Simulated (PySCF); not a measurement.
# C₆H₆FNSi (SMILES N#CC1=CC[SiH2]/C1=C\F): what the fields show

```xyz
15

N     2.9938   -1.7978   -0.5920
C     1.9670   -1.3352   -0.3742
C     0.7081   -0.7574   -0.1078
C    -0.3661   -1.4877    0.2381
C    -1.6532   -0.7835    0.4989
Si   -1.2865    1.0774    0.2221
C     0.5175    0.6893   -0.2014
C     1.4920    1.5263   -0.5330
F     1.2700    2.8503   -0.6061
H    -0.3159   -2.5632    0.3310
H    -1.9929   -1.0146    1.5101
H    -2.4221   -1.1794   -0.1669
H    -2.0175    1.6390   -0.9122
H    -1.4162    1.8707    1.4427
H     2.5176    1.2739   -0.7710
```

Geometry: GFN2-xTB.

Computed with wB97X-D/def2-SVPD, SCF density, gas phase in PySCF 2.14.0.

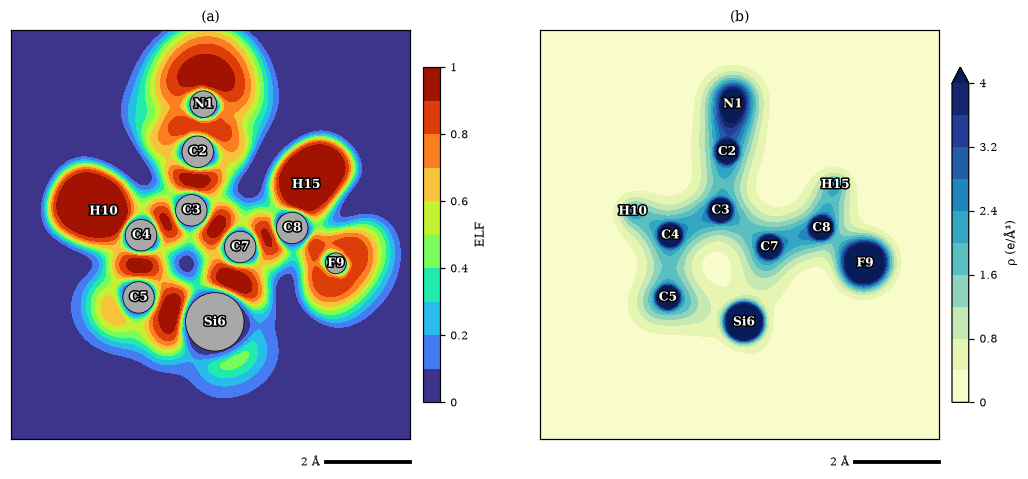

Figure 1. (a) electron localisation function; (b) total electron density on the plane of atoms C4, C3 and C7. Grey discs cover the atomic cores in the ELF map.

What do the fields say about this system?

- Atoms in the plane: N, C, Si, F and H.
- C–N (1.15 Å): ρ at the midpoint is about 3.6 e/Å³; the ELF peaks at about 0.85 between the atoms; a short, multiple covalent bond.
- C–C (1.33 Å): ρ at the midpoint is about 2.3 e/Å³; the ELF peaks at about 0.95 between the atoms (a multiple bond).
- C–F (1.34 Å): the density is about 2.3 e/Å³ at the midpoint, with its minimum of 1.7 e/Å³ about 0.5 Å from C; the ELF peaks at about 0.85 between the atoms: a polar covalent bond.
- C–Si (1.89 Å): ρ at the midpoint is about 0.92 e/Å³; the ELF peaks at about 0.95 between the atoms; a covalent bond.
- C–H (1.08 Å): ρ at the midpoint is about 2 e/Å³; the ELF climbs to about 1 towards the hydrogen, as it does in any bond to H (an ordinary covalent bond to hydrogen).
- The ELF also peaks beside F9 and N1, away from the bonds: lone-pair regions.

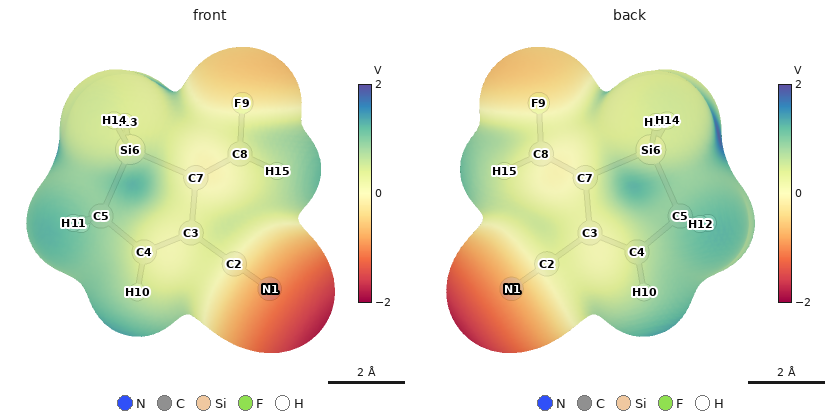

Figure 2. The molecular electrostatic potential painted on the density surface at 0.002 e/bohr³, seen from the front and from behind; red is negative and blue positive.

Which sites attract a positive test charge, and which a negative one?

A positive charge is drawn to the negative regions and a negative charge to the positive ones. The most negative region (about −1.8 V) lies over N1, the most positive (about +1.7 V) over Si6. N1 is a likely acceptor of a hydrogen bond.

How polar is the molecule by this calculation?

Its dipole moment is 4.26 D.

Run time: the TDDFT wB97X-D/def2-SVPD run behind this (15 atoms in its input) took 96 s (wall time) on one thread of Arm Neoverse V1, with a peak memory of 1 GiB. The host was shared, so the time is rough.
